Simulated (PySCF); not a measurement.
CHO$_{2}$ (charge −1): single-point calculation

System: CHO$_{2}$ (formate(1-)), charge −1, SMILES O=C[O-].
Method: FCI/STO-6G, RHF (PySCF 2.14.0).

The geometry comes from this level: PBE0-D4/def2-TZVPD.

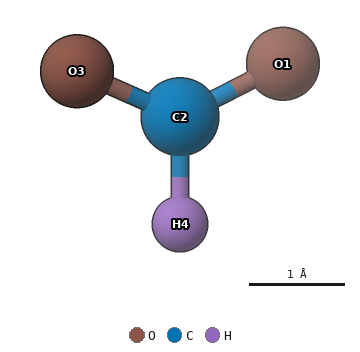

**Figure 1.** The structure (ball-and-stick view, seen at a tilt; atoms are numbered from 1 in the order of the input).

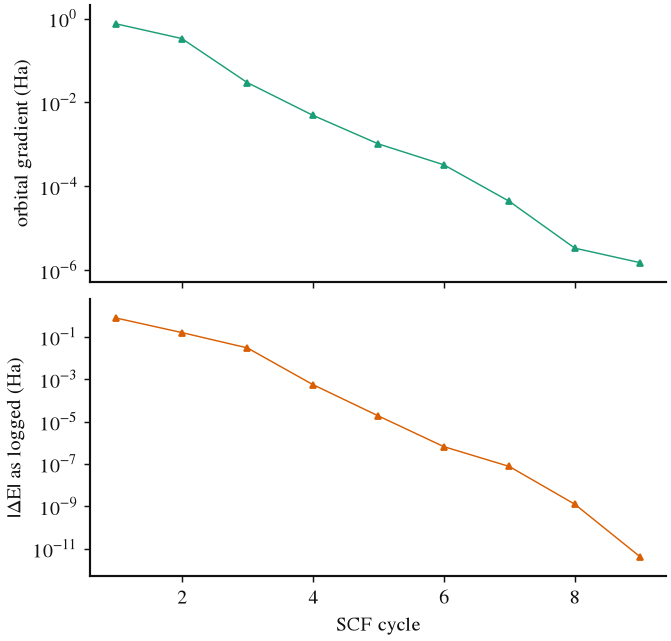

**Figure 2.** Convergence of the self-consistent field: orbital gradient and size of the energy change against the SCF cycle. The residual falls at every step.

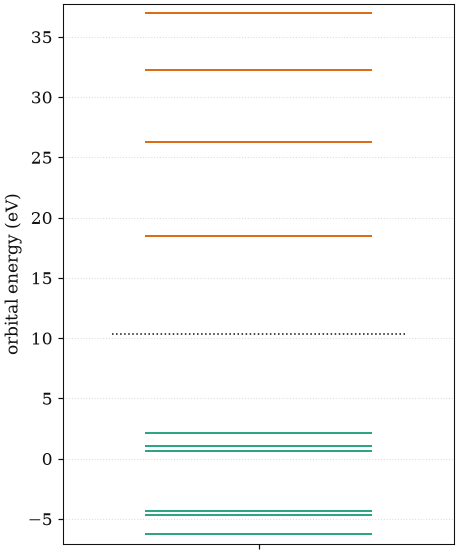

**Figure 3.** Orbital energies near the frontier (SCF reference); the dotted line parts filled from empty levels, and levels within 0.02 eV of each other stand side by side. Highest filled 2.15 eV, lowest empty 18.48 eV, 16.33 eV apart.

The input that produced these results follows, with the program's output.

## Input file (input.py)
```python
from pyscf import gto, scf, mcscf
from pyscf import fci

mol = gto.M(
    atom='''
O   -1.183780   0.021190   0.418310
C   -0.008510  -0.020630   0.007780
O    0.790720  -0.973690  -0.058790
H    0.401570   0.973130  -0.367300
''',
    charge=-1,
    max_memory=1860,
    verbose=4,
    basis='sto-6g',
)

mf = scf.RHF(mol)
mf.conv_tol = 1e-10
mf.kernel()
if not mf.converged:
    mf = mf.newton().run(mf.mo_coeff, mf.mo_occ)

cas = mcscf.CASCI(mf, mf.mo_coeff.shape[-1] - 3, (mol.nelec[0] - 3, mol.nelec[1] - 3))  # full CI above the frozen core
cas.fcisolver = fci.direct_spin0.FCI(mol)  # even spin states alone
cas.kernel()
print('<S^2> = %.4f' % cas.fcisolver.spin_square(cas.ci, cas.ncas, cas.nelecas)[0])
e_tot = cas.e_tot
print('Final energy', e_tot)
```

Launched with:
```bash
OMP_NUM_THREADS=1 python input.py
```

## What the program printed
```
PySCF version 2.14.0

[INPUT] num. atoms = 4
[INPUT] num. electrons = 24
[INPUT] charge = -1
[INPUT] spin (= nelec alpha-beta = 2S) = 0
[INPUT] symmetry False subgroup None
[INPUT] Mole.unit = angstrom
[INPUT] Symbol           X                Y                Z      unit          X                Y                Z       unit  Magmom
[INPUT]  1 O     -1.183780000000   0.021190000000   0.418310000000 AA   -2.237019991738   0.040043296580   0.790491335167 Bohr   0.0
[INPUT]  2 C     -0.008510000000  -0.020630000000   0.007780000000 AA   -0.016081569320  -0.038985049950   0.014702069249 Bohr   0.0
[INPUT]  3 O      0.790720000000  -0.973690000000  -0.058790000000 AA    1.494244241216  -1.840007430228  -0.111096998863 Bohr   0.0
[INPUT]  4 H      0.401570000000   0.973130000000  -0.367300000000 AA    0.758857319842   1.838949183598  -0.694096405553 Bohr   0.0

nuclear repulsion = 62.7600278785357
number of shells = 10
number of NR pGTOs = 96
number of NR cGTOs = 16
basis = sto-6g
ecp = {}

******** <class 'pyscf.scf.hf.RHF'> ********
method = RHF
initial guess = minao
damping factor = 0
level_shift factor = 0
DIIS = <class 'pyscf.scf.diis.CDIIS'>
diis_start_cycle = 1
diis_space = 8
diis_damp = 0
SCF conv_tol = 1e-10
SCF conv_tol_grad = None
SCF max_cycles = 50
direct_scf = True
direct_scf_tol = 1e-13
Set gradient conv threshold to 1e-05
Initial guess from minao.
init E= -187.830175187104
  HOMO = -0.282932467074403  LUMO = 0.167783212257373  gap/eV = 12.26460
cycle= 1 E= -187.067101431817  delta_E= 0.763  |g|= 0.745  |ddm|= 2.83
  HOMO = 0.149613508602921  LUMO = 0.6467963023428  gap/eV = 13.52903
cycle= 2 E= -187.225165445102  delta_E= -0.158  |g|= 0.333  |ddm|= 1.33
  HOMO = 0.0842771689517687  LUMO = 0.682173421111275  gap/eV = 16.26959
cycle= 3 E= -187.255076840315  delta_E= -0.0299  |g|= 0.0297  |ddm|= 0.393
  HOMO = 0.0765009239201397  LUMO = 0.679535776909001  gap/eV = 16.40941
cycle= 4 E= -187.255632647814  delta_E= -0.000556  |g|= 0.00495  |ddm|= 0.072
  HOMO = 0.0789300293235093  LUMO = 0.678691549553285  gap/eV = 16.32034
cycle= 5 E= -187.255651195389  delta_E= -1.85e-05  |g|= 0.00103  |ddm|= 0.0144
  HOMO = 0.0790413752187247  LUMO = 0.679202090870686  gap/eV = 16.33120
cycle= 6 E= -187.255651851533  delta_E= -6.56e-07  |g|= 0.000327  |ddm|= 0.00214
  HOMO = 0.0790451788361435  LUMO = 0.679125955414584  gap/eV = 16.32903
cycle= 7 E= -187.255651927615  delta_E= -7.61e-08  |g|= 4.41e-05  |ddm|= 0.000937
  HOMO = 0.0790551215307194  LUMO = 0.679141068508468  gap/eV = 16.32917
cycle= 8 E= -187.255651928874  delta_E= -1.26e-09  |g|= 3.38e-06  |ddm|= 0.000144
  HOMO = 0.0790558644674022  LUMO = 0.67914064452097  gap/eV = 16.32914
cycle= 9 E= -187.255651928878  delta_E= -4.12e-12  |g|= 1.52e-06  |ddm|= 7.72e-06
  HOMO = 0.0790559650257645  LUMO = 0.679140483144919  gap/eV = 16.32913
Extra cycle  E= -187.255651928879  delta_E= -5.97e-13  |g|= 8.32e-07  |ddm|= 3.26e-06
converged SCF energy = -187.255651928879

******** <class 'pyscf.mcscf.casci.CASCI'> ********
CAS (9e+9e, 13o), ncore = 3, nvir = 0
natorb = False
canonicalization = True
sorting_mo_energy = False
******** <class 'pyscf.fci.direct_spin0.FCISolver'> ********
max. cycles = 100
conv_tol = 1e-10
davidson only = False
linear dependence = 1e-14
level shift = 0.001
max iter space = 12
nroots = 1
pspace_size = 400
spin = None
Density matrix diagonal elements [1.99332948 1.99301233 1.9841867  1.98681333 1.96293548 1.98104749
 1.98310421 1.97893234 1.9077859  0.12946992 0.0353803  0.03811099
 0.02589153]
CASCI converged
CASCI E = -187.431106458230  E(CI) = -70.7827789854363  S^2 = 0.0000000
<S^2> = 0.0000
Final energy -187.4311064582305
```

## Key numbers

- outcome: converged
- total energy: −187.431106 hartree
- SCF energy: −187.255652 hartree
- correlation energy: −0.175455 hartree
- basis functions: 16
- HOMO of the SCF reference: 2.15 eV
- LUMO of the SCF reference: 18.48 eV
- hardware: 1 thread of Arm Neoverse V1, 24 GiB of memory available, shared host
- wall time: 10 s
- peak memory: 0.23 GiB

## Notes

Also noted for this run: dipole of an ion depends on the origin.
